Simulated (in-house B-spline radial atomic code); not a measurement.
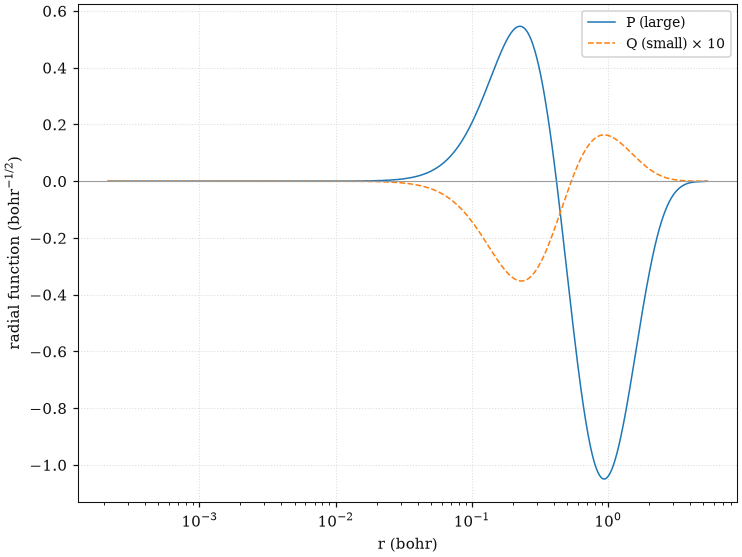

System: the plutonium ion Pu⁹⁺, configuration [Xe] 4f14 5d10 5f3 6s2 6p2 (open shells shared over both j by 2j + 1). Computed with an in-house B-spline radial code: Dirac-Coulomb PBEsol, spherical fractional occupations, Fermi nucleus, basis-set limit.

The plot shows the large and small radial components of one occupied spinor.

Q: Which spinor (n, l, j) is it?

Answer: It is 5f7/2. The spinor has κ = −4: the large component has l = 3 and 1 radial node (r = 0.419 bohr), the small one has l = 4. The small component carries 0.046 % of the norm; ⟨r⟩ = 1.10 bohr and the eigenvalue is −120.2 eV. The nodes of P give n − l − 1 and its extent picks the shell; Q has as many nodes as P for κ < 0 and one more for κ > 0.

Timing: the run behind this took 3.8 s on one thread (processor not recorded).
